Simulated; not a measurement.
# MoTe2/MoTe2 (multilayer of trigonal-prismatic sheets): the gap up the ladder of methods

What gap does each level of theory give for MoTe2/MoTe2 (multilayer of trigonal-prismatic sheets), and in what time?

Main program and level: unnamed code; density functionals, hybrids and G0W0, plane waves, PAW.

### Step 1. The structure

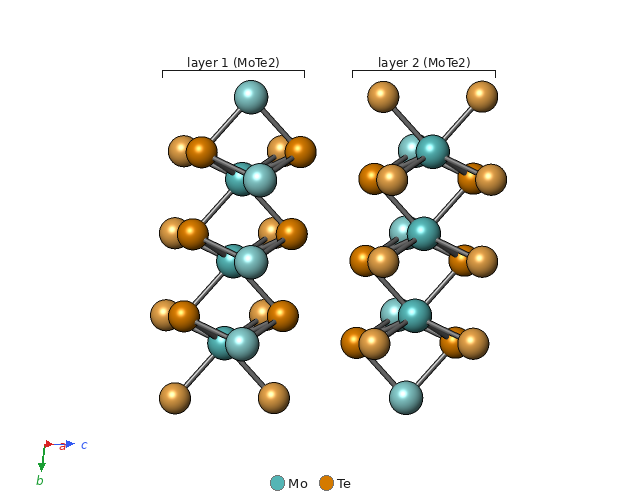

Start, viewed from the side, with the c axis across the page; molybdenum teal, tellurium orange. 1×3×1 cells are drawn. Some periodic images of atoms are drawn too.

The cell holds 6 atoms: 2 Mo and 4 Te. Cell: a = 3.439 Å, b = 3.439 Å, c = 43.800 Å, α = 90.0°, β = 90.0°, γ = 120.0°. Regions: layer 1 (MoTe2), 3 atoms (1 Mo and 2 Te); layer 2 (MoTe2), 3 atoms (1 Mo and 2 Te). Vacuum lies along c.

The structure was relaxed with PBEsol-D3(BJ). At the settings of the band run the largest force is still 0.11 eV/Å. The runs that relaxed it are not among those shown. Spin-orbit coupling is left out unless a step names it. The default PAW set here is soft_2. Its files were made with PBE. The Coulomb interaction is cut off across the vacuum.

### Step 2. PBEsol on the 6×6×1 mesh

Levels along a band path and on the mesh show where this functional puts the band edges.

This step: DFT, PBEsol, plane waves, PAW.

Contents of input.yaml:

```yaml
crystal:
  lattice:
    - [3.4387698212, 0.0, 0.0]
    - [-1.7193849106, 2.9780620229, 0.0]
    - [0.0, 0.0, 43.8]
  atoms:
    - { symbol: Mo, position: [0.3333333333, 0.6666666667, 0.4238334462] }
    - { symbol: Te, position: [0.6666666667, 0.3333333333, 0.4653560059] }
    - { symbol: Te, position: [0.6666666667, 0.3333333333, 0.3824001195] }
    - { symbol: Mo, position: [0.6666666667, 0.3333333333, 0.5761665538] }
    - { symbol: Te, position: [0.3333333333, 0.6666666667, 0.6175998805] }
    - { symbol: Te, position: [0.3333333333, 0.6666666667, 0.5346439941] }
  periodic: [true, true, false]
kpoints:
  mp_grid: { grid: [6, 6, 1] }
  band_path:
    path:
      - [0, 0, 0]
      - [0.5, 0, 0]
      - [0.3333333333333, 0.3333333333333, 0]
      - [0, 0, 0]
    npoints: 10
hamiltonian:
  xc: pbesol
scf:
  occupations: { method: fermi_dirac, width: 0.02 }
  n_extra_bands: 6
output:
  eigenvalues: true
  forces: true
  stress: true
  write_density: true
  write_potential: true
  elf: true
  volumetric_format: npy
```

Started as:

```
dft run input.yaml --threads 3 --pin off --max-ram 92160MiB --backend cuda --events-out ev --progress --plain --runs-dir out --devices 1 --max-vram 13GiB
```

Numbers of over 12 decimals in the logs are rounded to 6 here.

The log of the run:

```text
scf.n_extra_bands = 6 over 46 filled bands (N_el = 92.0): the run solves 52 bands
GPUs: using 1 of 1 available (devices: 1).
Engine: dft, x86_64-unknown-linux-gnu
Pseudopotentials: kind: paw
Pseudopotential: Mo, paw, valence charge 14, recommended cutoff 420 eV (normal), Mo.paw
Pseudopotential: Te, paw, valence charge 16, recommended cutoff 420 eV (normal), Te.paw
Functional definition: PBEsol
  exchange = pbesol_x
  correlation = pbesol_c
device memory: the entry about to start is reckoned to put 5.9 GiB on a device that reports 34.7 GiB free (of which the cap on the GPU budget leaves the run 13.0 GiB)
GPU FFT provider: cuFFT
GPU libraries: cuBLAS 13.8.2, cuFFT 12.4.0, cuSOLVER 12.3.4
Crystal: 6 atoms, lattice volume = 448.550 Å³
Basis set: ecut = 420 eV, 8715 PW (Γ), exchange–correlation on 48×48×600 points (8 copies of the dense FFT grid, shifted against one another)
Bands: 52, of which v1, the nominal top of the filled ones, is band 46 counted from 1 (45 counted from 0)
Symmetry: 12 space group operations
Space group: P-3m1 (ITA 164), of the structure as read, at distance tolerance 7.7e-5 Å
k-points: 7 of 36
Non-local potential: Mo, projectors of the file, l = 0: 3, l = 1: 2, l = 2: 2, l = 3: 1
Non-local potential: Te, projectors of the file, l = 0: 2, l = 1: 2, l = 2: 2, l = 3: 2
PAW form: soft (Blöchl's): semilocal exchange-correlation on the pseudo side does not see the compensation charge
PAW frozen core: Mo, regenerated for the run's functional, and the local potential with it (the file was generated under x = pbe(κ = 0.804, μ = 0.219515), c = pbe(β = 0.066725))
PAW frozen core: Te, regenerated for the run's functional, and the local potential with it (the file was generated under x = pbe(κ = 0.804, μ = 0.219515), c = pbe(β = 0.066725))
PAW one-centre angular grid: Mo, 590 points (default); XC on 64 Gauss nodes
PAW one-centre angular grid: Te, 590 points (default); XC on 64 Gauss nodes
Initial density: superposition of atomic densities (neutral atoms: chi_scale 0, normalization atom), corrected by the library's trained network
Initial wavefunctions: pseudopotential atomic-orbital guess
GPU buffer pool allocated for 172800 grid points (all kernels)
GPU transforms: local potential and band sums: pruned to the plane-wave sphere, on 24×24×300
Functional: x = pbesol(κ = 0.804, μ = 0.123457), c = pbesol(β = 0.046)
SCF iter   1: F=—  HF=-37402.564171 eV  |F-HF|=—  |Δ(HF+E_count)|=         —  Δρ=3.48e-3  dr2=1.16e-1  ethr=1.77e-3  ⟨swp⟩=15.6  Hψ=2254  notcnv=0
preconditioner: auto → Resta (q_TF=auto, 2.095 Å⁻¹)  ε∞=3.5  [insulator: Δε(μ)=0.711 eV  Ē_g=6.641 eV  σ=0.020 eV  W_gap=1.00  n_scr=28 (ndim 8)  ℏωp=10.5 eV  f_vac=0.675  D(μ)=0.00/eV (n_scr^D=0)  ε∞_Penn≈3.5  vacuum switching on, ρ_ref=3.2e-3 e/Å³]
SCF iter   2: F=—  HF=-37402.568418 eV  |F-HF|=—  |Δ(HF+E_count)|=   4.25e-3  Δρ=2.16e-3  dr2=1.35e-1  ethr=1.26e-4  ⟨swp⟩=4.1  Hψ=754  notcnv=0  defer=10
SCF iter   3: F=—  HF=-37402.559792 eV  |F-HF|=—  |Δ(HF+E_count)|=   8.63e-3  Δρ=1.21e-3  dr2=6.36e-3  ethr=1.26e-4  ⟨swp⟩=3.1  Hψ=560  notcnv=0  defer=10
SCF iter   4: F=—  HF=-37402.561004 eV  |F-HF|=—  |Δ(HF+E_count)|=   1.21e-3  Δρ=2.43e-4  dr2=1.69e-4  ethr=6.91e-6  ⟨swp⟩=3.7  Hψ=750  notcnv=0  defer=10
SCF iter   5: F=—  HF=-37402.560890 eV  |F-HF|=—  |Δ(HF+E_count)|=   1.14e-4  Δρ=5.62e-5  dr2=3.48e-5  ethr=1.83e-7  ⟨swp⟩=3.6  Hψ=804  notcnv=0  defer=10
SCF iter   6: F=—  HF=-37402.561579 eV  |F-HF|=—  |Δ(HF+E_count)|=   6.90e-4  Δρ=4.97e-5  dr2=3.65e-5  ethr=3.78e-8  ⟨swp⟩=3.9  Hψ=848  notcnv=0  defer=10
SCF iter   7: F=—  HF=-37402.561576 eV  |F-HF|=—  |Δ(HF+E_count)|=   2.94e-6  Δρ=1.56e-5  dr2=2.88e-6  ethr=3.78e-8  ⟨swp⟩=2.6  Hψ=463  notcnv=0  defer=10
SCF iter   8: F=—  HF=-37402.561578 eV  |F-HF|=—  |Δ(HF+E_count)|=   1.29e-6  Δρ=5.70e-6  dr2=3.36e-7  ethr=3.14e-9  ⟨swp⟩=3.0  Hψ=570  notcnv=0  defer=10
SCF iter   9: F=-37402.561578 eV  HF=-37402.561578 eV  |F-HF|=3.32e-8  |Δ(HF+E_count)|=   2.96e-7  Δρ=1.72e-6  dr2=3.06e-8  ethr=1.09e-10  ⟨swp⟩=24.3  Hψ=3767  notcnv=0
SCF 1 converged in 9 iterations: F = -37402.561578 eV  dr2 = 3.06e-8
[...]
device memory: the entry about to start is reckoned to put 4.2 GiB on a device that reports 29.8 GiB free (of which the cap on the GPU budget leaves the run 13.0 GiB)
NSCF: frozen V_eff on 31 k-points
WARN: The output density's exchange-correlation potential varies sharply where the density is thin. Do not read a vacuum level from v_tot or v_xc, or from such a field of the output density. On a cell that repeats whose density bears no net charge and no dipole along the vacuum's axis use v_es (v_loc + v_h of the components); under efield.dipole_correction with no amplitude use v_es + v_field, which holds any externa [...]
SCF converged after 9 iterations
Free energy (F): -37402.561578 eV
Harris-Foulkes:  -37402.561578 eV  (|F-HF|=3.32e-8)
Internal energy: -37402.561578 eV  (E = F + TS)
E sigma→0 (E₀):  -37402.561578 eV
Fermi energy:    -4.227087 eV
--- Per-component energies (eV) ---
  E_band       = -2725.459530
  E_kinetic    = 1615.991773
  E_local      = -506847.759411  (includes V_loc(G=0)·N_el)
  E_nonlocal   = -938.909066
  E_hartree    = 253069.619248
  E_xc         = -862.722665
  E_vxc        = -879.512826  (∫ρ·V_xc dr)
  E_paw        = -24628.896079  (= ΣΔE_a)
  E_vpaw       = -1814.418129  (= ΣTr[D̂ρ^β])
  E_aug_tail   = -0.000620  (compensation charges beyond the density's cutoff)
  E_ewald      = 241188.197382
  E_core_change = 1.917859  (= ΣΔE_core)
  E_smearing   = -0.000000  (= −TS)
  E_closure    = 0.000000  (closes the sum)
  Σ components = -37402.561578   (vs F -37402.561578, Δ=0.00e0)
--- Forces (eV/Å), atoms counted from 1 ---
  atom   1  Mo     0.00000000    -0.00000000    -0.08273944
  atom   2  Te    -0.00000000     0.00000000    -0.04817422
  atom   3  Te    -0.00000000     0.00000000    -0.11179825
  atom   4  Mo     0.00000000     0.00000000     0.08273944
  atom   5  Te     0.00000000    -0.00000000     0.11179825
  atom   6  Te     0.00000000    -0.00000000     0.04817422
  max |Σ_I F_I| component: 1.62e-17 eV/Å
--- 2D stress c σ (N/m, compression-positive) ---
        4.482791       0.000000       0.000000
        0.000000       4.482791       0.000000
        0.000000       0.000000       0.000000
  P = ½ c Tr σ = 4.4828 N/m
--- Band table (eV; the first three rows and the last of 7) ---
  k-point 0: bands = [... 42 lower, -5.6624, -5.6298, -5.6298, -4.5862, -1.6033 (-1.6033°), -1.6033 (-1.6033°), -1.4203, -1.4203, ... 2 higher]
  k-point 1: bands = [... 42 lower, -5.9248, -5.6853, -5.6583, -5.0466, -2.7788, -2.6605, -2.4692, -2.3274, ... 2 higher]
  k-point 2: bands = [... 42 lower, -6.0459, -5.8763, -5.4414, -5.3011, -3.4854, -3.1621, -3.0710, -2.8464, ... 2 higher]
  k-point 6: bands = [... 42 lower, -6.7033, -6.7033, -5.0393, -4.8095, -3.5489, -3.5489, -3.5218, -2.7946, ... 2 higher]
  ° read free of the cell's end (the report's vacuum.weakly_bound_levels)
```

Wall time 18 s (1 × NVIDIA H100 80GB HBM3 (shared by 6 runs) with 3 threads of AMD EPYC 7R13 (Zen 3), shared host); peak memory 1.1 GiB; 20 s of CPU time.

This step gave:

| Quantity | Value |
| --- | --- |
| filled bands | 46 |
| gap | 0.6481 eV |
| valence top at | Γ |
| conduction bottom at | k = (0.200, 0.200, 0.000) |
| least direct gap | 1.261 eV |
| cell height | 43.8 Å |
| thickness between outer atoms | 10.30 Å |
| ionisation potential (top face) | 4.586 eV |
| electron affinity (top face) | 3.938 eV |

Over mesh and path the gap is 0.648 eV, from k = Γ to k = (0.200, 0.200, 0.000). The least direct gap found is 1.261 eV, at k = (0.333, 0.333, 0.000). On the 6×6×1 mesh alone the same run gives 0.754 eV, so that mesh misses an edge of PBEsol: 0.754 − 0.648 = +0.106 eV. The program's warnings for this run: xc potential rough in thin density.

### Step 3. PBEsol+SOC on the 6×6×1 mesh

This run has two-component orbitals with spin-orbit coupling.

This step: DFT, PBEsol with spin-orbit coupling, plane waves, PAW.

input.yaml, the sections that differ from step 2:

```yaml
kpoints:
  mp_grid: { grid: [6, 6, 1] }
  band_path:
    path:
      - [0.0, 0.0, 0.0]
      - [0.5, 0.0, 0.0]
      - [0.3333333333, 0.3333333333, 0.0]
      - [0.2, 0.2, 0.0]
    npoints: 1
scf:
  occupations: { method: fermi_dirac, width: 0.02 }
  n_extra_bands: 12
magnetization:
  noncollinear: true
  spin_orbit: true
output:
  eigenvalues: true
  forces: true
  stress: true
# crystal, hamiltonian: as in step 2
```

The log of the run:

```text
[...]
GPUs: using 1 of 1 available (devices: 1).
[...]
non-collinear run that drives no moment, with spin-orbit: no starting moment large enough to seed its density (crystal.atoms[].spin), no starting occupations that ask for one, no magnetisation constraint and no magnetic field, so the semilocal B_xc is pinned to zero
[...]
GPU FFT provider: cuFFT
GPU libraries: cuBLAS 13.8.2, cuFFT 12.4.0, cuSOLVER 12.3.4
Crystal: 6 atoms, lattice volume = 448.550 Å³
Basis set: ecut = 420 eV, 8715 PW (Γ), exchange–correlation on 48×48×600 points (8 copies of the dense FFT grid, shifted against one another)
Bands: 104, of which v1, the nominal top of the filled ones, is band 92 counted from 1 (91 counted from 0)
Symmetry: 12 space group operations + 12 with time reversal
[...]
k-points: 7 of 36
[...]
atom   4  Mo    -0.00000000     0.00000000     0.08324009
  atom   5  Te     0.00000000    -0.00000000     0.12394118
  atom   6  Te     0.00000000    -0.00000000     0.03672605
  max |Σ_I F_I| component: 2.08e-17 eV/Å
--- 2D stress c σ (N/m, compression-positive) ---
        4.577160       0.000000       0.000000
        0.000000       4.577160       0.000000
        0.000000       0.000000       0.000000
  P = ½ c Tr σ = 4.5772 N/m
--- Band table (eV; the first three rows and the last of 7) ---
  k-point 0: bands = [... 88 lower, -5.4997, -5.4997, -4.5719, -4.5719, -1.9357 (-1.9357°), -1.9357 (-1.9357°), -1.7709 (-1.7709°), -1.7709 (-1.7709°), ... 8 higher]
  k-point 1: bands = [... 88 lower, -5.5489, -5.5489, -5.0193, -5.0193, -2.8014, -2.8014, -2.6915, -2.6915, ... 8 higher]
  k-point 2: bands = [... 88 lower, -5.3928, -5.3928, -5.2645, -5.2645, -3.4627, -3.4627, -3.1616, -3.1616, ... 8 higher]
  k-point 6: bands = [... 88 lower, -5.0575, -5.0575, -4.7495, -4.7495, -3.5599, -3.5599, -3.5563, -3.5563, ... 8 higher]
  ° read free of the cell's end (the report's vacuum.weakly_bound_levels)
[key lines of the parts left out:]
SCF converged after 10 iterations
Magnetization: |M| = 0.0000 μB,  M = (+0.0000, +0.0000, +0.0000) μB
Free energy (F): -37415.448905 eV
Fermi energy:    -4.208622 eV
```

The job ended after 8.3 s (1 × NVIDIA H100 80GB HBM3 (shared by 6 runs) with 3 threads; peak memory 1.2 GiB; 13 s of CPU time).

Numbers from this step:

- gap: 0.6567 eV
- valence top at: Γ
- conduction bottom at: k = (0.200, 0.200, 0.000)
- least direct gap: 1.190 eV
- cell height: 43.8 Å
- thickness between outer atoms: 10.30 Å
- ionisation potential (top face): 4.572 eV
- electron affinity (top face): 3.915 eV

Over mesh and listed points the gap is 0.657 eV, from k = Γ to k = (0.200, 0.200, 0.000). The least direct gap found is 1.190 eV, at k = (0.333, 0.333, 0.000). On the 6×6×1 mesh alone the same run gives 0.762 eV, so that mesh misses an edge of PBEsol+SOC: 0.762 − 0.657 = +0.105 eV. PBEsol+SOC against PBEsol: 0.657 − 0.648 = +0.009 eV, with the same mesh, set of files (read in its fully relativistic form for the spin-orbit run) and cutoff, and both edges at the same k points. The spin-orbit run sees mesh and listed points alone, so its gap is an upper bound: the coupling can move an edge off these points, and the change over the zone, its sign included where it is small, is not known.

### Step 4. HSE06 on the 6×6×1 mesh

HSE06 mixes in a quarter of exact exchange at short range.

This step: DFT, HSE06, plane waves, PAW.

Edit input.yaml of step 3 so:

```diff
@@ -23,12 +23,7 @@
 hamiltonian:
-  xc: pbesol
+  xc: hse06
 scf:
-  occupations: { method: fermi_dirac, width: 0.02 }
-  n_extra_bands: 12
-magnetization:
-  noncollinear: true
-  spin_orbit: true
+  occupations: { method: fixed }
+  n_extra_bands: 6
 output:
   eigenvalues: true
-  forces: true
-  stress: true
```

The log of the run:

```text
[...]
GPUs: using 1 of 1 available (devices: 1).
[...]
davidson cushion auto → on  (no smearing: the cushion is to keep the highest requested band from converging to the state above it; pin scf.eigensolver.cushion to override)
[...]
GPU FFT provider: cuFFT
GPU libraries: cuBLAS 13.8.2, cuFFT 12.4.0, cuSOLVER 12.3.4
Crystal: 6 atoms, lattice volume = 448.550 Å³
Basis set: ecut = 420 eV, 8715 PW (Γ)
[...]
k-point 0: bands = [... 42 lower, -6.0483, -6.0090, -6.0090, -4.8303, -1.2605, -1.2605, -1.0561, -1.0561, ... 2 higher]
  k-point 1: bands = [... 42 lower, -6.3454, -6.0885, -6.0438, -5.3568, -2.4864, -2.3643, -2.1377, -2.0119, ... 2 higher]
  k-point 2: bands = [... 42 lower, -6.4715, -6.2854, -5.8348, -5.6764, -3.2438, -2.8979, -2.8490, -2.6043, ... 2 higher]
  k-point 6: bands = [... 42 lower, -7.2689, -7.2689, -5.2983, -5.0510, -3.3259, -3.3259, -3.3121, -2.5009, ... 2 higher]
  the weakly bound empty levels are not read free of the cell's end (exact_exchange)
[key lines of the parts left out:]
Free energy (F): -37854.966626 eV
Fermi energy:    -4.830252 eV
```

The job ended after 45 s (1 × NVIDIA H100 80GB HBM3 (shared by 6 runs) with 3 threads; peak memory 2 GiB; 70 s of CPU time).

Numbers from this step:

- gap: 1.051 eV
- valence top at: Γ
- conduction bottom at: k = (0.200, 0.200, 0.000)
- least direct gap: 1.725 eV
- ionisation potential (top face): 4.830 eV
- electron affinity (top face): 3.779 eV
- exact-exchange fraction: 0.25

Over mesh and listed points the gap is 1.051 eV, from k = Γ to k = (0.200, 0.200, 0.000). The least direct gap found is 1.725 eV, at k = (0.333, 0.333, 0.000). On the 6×6×1 mesh alone the same run gives 1.172 eV, so that mesh misses an edge of HSE06: 1.172 − 1.051 = +0.121 eV. HSE06 against PBEsol: 1.051 − 0.648 = +0.403 eV, with the same mesh, files and cutoff, and both edges at the same k points.

### Step 5. G0W0@PBEsol, 9×9×1 mesh, 596 empty bands, screening to 70 eV

G0W0 replaces the xc potential by a self-energy built once from the orbitals of the start. Levels are corrected in the window of bands that the input names, at points of the mesh.

This step: G0W0 on PBEsol, plane waves, PAW.

Edit input.yaml of step 4 so:

```diff
@@ -14,16 +14,13 @@
 kpoints:
-  mp_grid: { grid: [6, 6, 1] }
-  band_path:
-    path:
-      - [0.0, 0.0, 0.0]
-      - [0.5, 0.0, 0.0]
-      - [0.3333333333, 0.3333333333, 0.0]
-      - [0.2, 0.2, 0.0]
-    npoints: 1
+  mp_grid: { grid: [9, 9, 1] }
 hamiltonian:
-  xc: hse06
+  xc: pbesol
 scf:
   occupations: { method: fixed }
-  n_extra_bands: 6
-output:
-  eigenvalues: true
+  convergence: { dr2_threshold: 1.0e-10 }
+gw:
+  n_empty_bands: 596
+  ecut_chi: 70.0
+  qp_bands: [v2, c2]
+  qp_kpoints: band_edges
+  screening: { model: contour_deformation }
```

The log of the run:

```text
GPUs: using 1 of 1 available (devices: 1).
[...]
GPU FFT provider: cuFFT
GPU libraries: cuBLAS 13.8.2, cuFFT 12.4.0, cuSOLVER 12.3.4
Crystal: 6 atoms, lattice volume = 448.550 Å³
Basis set: ecut = 420 eV, 8715 PW (Γ)
Bands: 56, of which v1, the nominal top of the filled ones, is band 46 counted from 1 (45 counted from 0)
Symmetry: 12 space group operations
[...]
k-points: 12 of 81
[...]
3    48     -3.1626   -13.7411    -3.9285   -18.2533  0.7111    -2.5648    -2.5789  root
[...]
11    45     -5.0415   -17.6734     0.4209   -17.4451  0.7122    -4.8497    -4.8489  root
    11    46     -4.8118   -18.1853     0.2667   -18.1598  0.7120    -4.5717    -4.5706  root
    11    47     -3.5490   -15.3820    -3.8123   -19.8557  0.7056    -2.8724    -2.8876  root
    11    48     -3.5490   -15.3820    -3.8123   -19.8557  0.7056    -2.8724    -2.8876  root
[key lines of the parts left out:]
SCF converged after 13 iterations
Free energy (F): -37402.562149 eV
Fermi energy:    -4.585876 eV
```

The job ended after 5.2 min (1 × NVIDIA H100 80GB HBM3 (shared by 6 runs) with 3 threads; peak memory 3.3 GiB; 9.2 min of CPU time).

Numbers from this step:

```
bands summed                                    : 642
plane waves in the screening matrix             : 629
G0W0 gap over the corrected points              : 1.153 eV
k of the valence top                            : 0, 0, 0
k of the conduction bottom                      : 0.2222, 0.2222, 0
starting gap on the mesh                        : 0.7376 eV
Z at the valence top                            : 0.7347
Z at the conduction bottom                      : 0.7261
least direct G0W0 gap over the corrected points : 1.683 eV
```

Over 10 of 12 irreducible mesh points the G0W0 gap is 1.153 eV, from k = Γ to k = (0.222, 0.222, 0.000). The PBEsol gap of this run on the mesh is 0.738 eV. The two states that bound the G0W0 gap lie that far apart at the start, so the correction of the gap is 1.153 − 0.738 = +0.415 eV. The program's warnings for this run: eigensolver not converged.

(Continued in part 2 of 2.)

[Paths, hosts, dates, memory and timing lines, banners, echoed tables and standing remarks are left out of the program output.]

[Logs are printed without paths, hosts, clocks, repeated set-up lines and the standing remarks that a program may print on its own settings, such as how far it seeks lower states.]

[Runs of the session that timed out or met a known fault of the program may be left out.]

[Cells called generated may have been cut or substituted from an entry of the Crystallography Open Database or the Materials Project.]

[Hosts, paths, dates, database ids (printed as entryN), source tags and the programs' standing remarks are cut or masked in the printed files.]
